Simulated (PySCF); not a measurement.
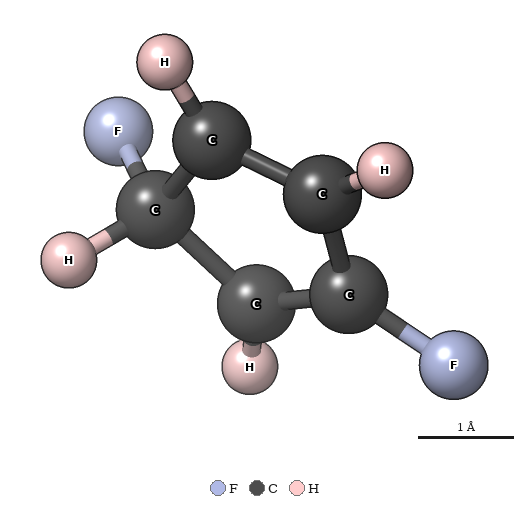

Figure 1. The input geometry (ball-and-stick view, seen at a tilt). Bond lengths as drawn: C–C 1.33 to 1.51 Å, C–F 1.33 to 1.37 Å and C–H 1.07 to 1.10 Å.

**C$_{5}$H$_{4}$F$_{2}$: NMR shielding calculation**

- system: C$_{5}$H$_{4}$F$_{2}$
- method: GIAO HSE06/6-31++G** NMR shielding, non-relativistic, gas phase (PySCF 2.14.0)

The geometry comes from this level: GFN2-xTB. It belongs to a series of runs on one base structure; here: HSE06/6-31++G**; guess sap; level_shift 0.2. Figures and captions count atoms from 1; the log counts them from 0 in places.

The program's output
```
final grid: 100736 points
cycle   1  E = -370.2453108904  dE =  1.718e+01  |g| = 7.654e+00  |ddm| = 6.038e+03
cycle   2  E = -324.2871185644  dE =  4.596e+01  |g| = 1.261e+01  |ddm| = 6.020e+03
cycle   3  E = -386.0894908278  dE = -6.180e+01  |g| = 5.111e+00  |ddm| = 2.866e+01
cycle   4  E = -391.4148573705  dE = -5.325e+00  |g| = 2.130e+00  |ddm| = 1.203e+01
cycle   5  E = -392.1181688929  dE = -7.033e-01  |g| = 6.876e-01  |ddm| = 4.951e+00
cycle   6  E = -392.1920507225  dE = -7.388e-02  |g| = 1.908e-01  |ddm| = 1.314e+00
cycle   7  E = -392.1993924426  dE = -7.342e-03  |g| = 5.209e-02  |ddm| = 3.748e-01
cycle   8  E = -392.2000246139  dE = -6.322e-04  |g| = 2.641e-02  |ddm| = 2.805e-01
cycle   9  E = -392.2001910890  dE = -1.665e-04  |g| = 1.071e-02  |ddm| = 1.012e-01
cycle  10  E = -392.2002172444  dE = -2.616e-05  |g| = 2.212e-03  |ddm| = 3.336e-02
cycle  11  E = -392.2002193173  dE = -2.073e-06  |g| = 1.217e-03  |ddm| = 1.039e-02
cycle  12  E = -392.2002199093  dE = -5.921e-07  |g| = 4.854e-04  |ddm| = 5.623e-03
cycle  13  E = -392.2002200483  dE = -1.390e-07  |g| = 2.175e-04  |ddm| = 3.769e-03
cycle  14  E = -392.2002200870  dE = -3.868e-08  |g| = 1.370e-04  |ddm| = 9.684e-04
cycle  15  E = -392.2002200984  dE = -1.142e-08  |g| = 4.894e-05  |ddm| = 8.487e-04
cycle  16  E = -392.2002201008  dE = -2.430e-09  |g| = 2.649e-05  |ddm| = 3.902e-04
cycle  17  E = -392.2002201014  dE = -5.884e-10  |g| = 2.188e-05  |ddm| = 1.940e-04
level shift removed, Fock matrix diagonalised once more
converged SCF energy = -392.2002201014

GIAO shielding tensors (ppm)
atom      isotropic    diamagn.    paramagn.     s11        s22        s33       span
  0 F      313.895     475.499    -161.604    219.894    306.567    415.225    195.331
  1 C       34.846     247.606    -212.760    -46.078     67.493     83.123    129.202
  2 C       91.085     262.960    -171.875     21.136     84.569    167.550    146.414
  3 C      104.984     248.284    -143.300     72.971     98.494    143.486     70.515
  4 F      415.330     464.801     -49.471    377.637    403.964    464.390     86.753
  5 C       61.841     258.395    -196.554    -33.405     52.177    166.750    200.155
  6 C       71.426     262.685    -191.258    -21.237     81.748    153.767    175.003
  7 H       26.034      29.171      -3.136     23.681     26.355     28.066      4.386
  8 H       25.903      29.419      -3.516     22.768     24.977     29.963      7.195
  9 H       25.141      28.312      -3.171     22.567     25.877     26.979      4.412
 10 H       25.401      28.536      -3.135     23.959     24.772     27.472      3.513
```

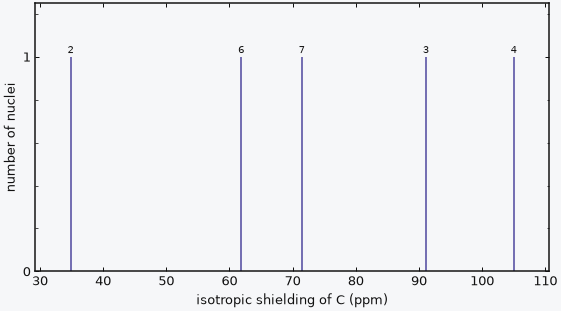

Figure 2. Isotropic shieldings of the carbon nuclei in this fixed geometry, labelled by atom number; shielding grows to the right, so chemical shift grows to the left. The least shielded is C2 (34.8 ppm), the most shielded C4 (105.0 ppm).

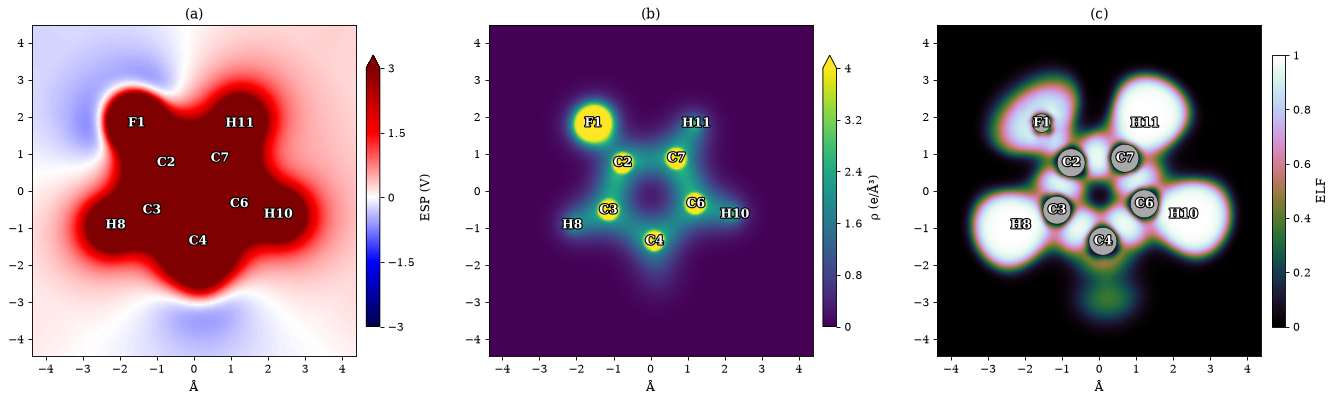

Figure 3. (a) molecular electrostatic potential; (b) electron density; (c) electron localisation function on the plane of atoms C6, C7 and H11. Grey discs, where drawn, cover atomic cores. Atoms in the plane: F, C and H. C–C (1.33 Å): ρ at the midpoint is about 2.3 e/Å³; the ELF peaks at about 0.95 between the atoms (a double or triple bond).

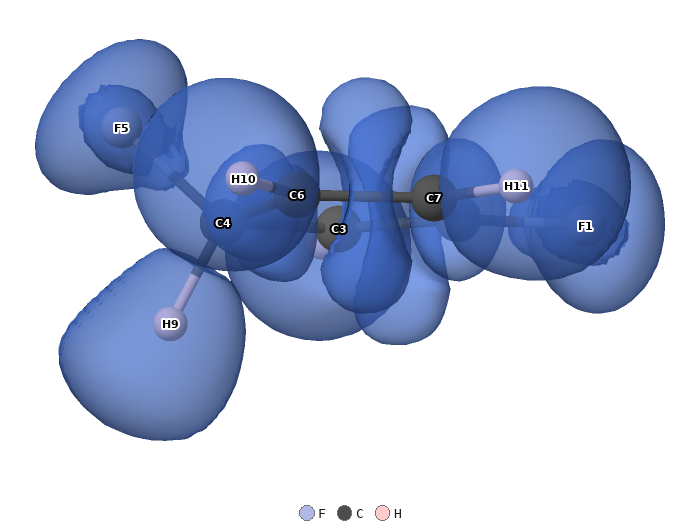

Figure 4. Isosurface of the ELF at 0.75 (blue), seen from the side. Core shells and regions of very low density are left out. Along the contacts the grid gives the following. C–F (1.33 Å): the ELF peaks at about 0.85 between the atoms (a shared but strongly polarised pair). C–C (1.33 Å): the ELF peaks at about 0.95 between the atoms (a multiple bond by its length, whose ELF region spreads away from the axis).

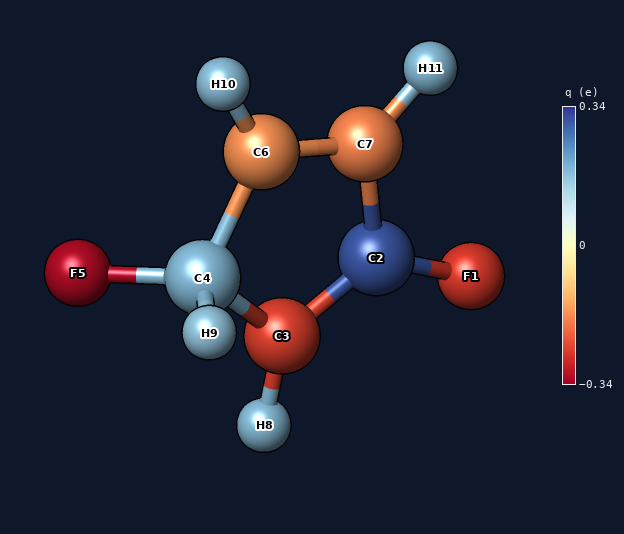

Figure 5. IAO charges, as the colour of each atom (ball-and-stick view, seen at a tilt; atoms are numbered from 1 in the order of the input). By element: F −0.32 to −0.26, C −0.25 to +0.30 and H +0.16 to +0.18 e.

This output came from the following input.

The input
```
{"job": {"kind": "nmr", "xc": "HSE06", "basis": "6-31++G**", "pop": true, "scf": {"guess": "sap", "level_shift": 0.2}}, "charge": 0, "multiplicity": 1}
F      2.519388     0.495049    -0.438705
C      1.230539     0.229612    -0.221905
C      0.692776    -0.971418     0.007306
C     -0.772878    -0.760278     0.264222
F     -1.596056    -1.561190    -0.485132
C     -0.966134     0.714044     0.021427
C      0.220216     1.279096    -0.213365
H      1.172871    -1.928416     0.041442
H     -1.004981    -0.992021     1.316611
H     -1.929827     1.182560     0.069157
H      0.439510     2.315632    -0.387023
```

The first line tells a small driver script what to run in PySCF; the rest is the geometry in Å.

Run as:
```bash
OMP_NUM_THREADS=1 python <driver script> task.json out
```

Key numbers

| quantity | value |
| --- | --- |
| outcome | converged |
| total energy | −392.200220 hartree |
| HOMO | −6.52 eV |
| LUMO | −1.98 eV |
| dipole moment | 1.70 D |
| isotropic shielding, F | 313.9 to 415.3 ppm |
| isotropic shielding, C | 34.8 to 105.0 ppm |
| isotropic shielding, H | 25.1 to 26.0 ppm |
| hardware | 1 CPU thread, shared host |
| wall time | 37 s |
| peak memory | 0.8 GiB |

Settings chosen away from the usual ones: HSE06/6-31++G**; guess sap; level_shift 0.2.

Hardware: one thread of Arm Neoverse V2. The machine was shared with other jobs.
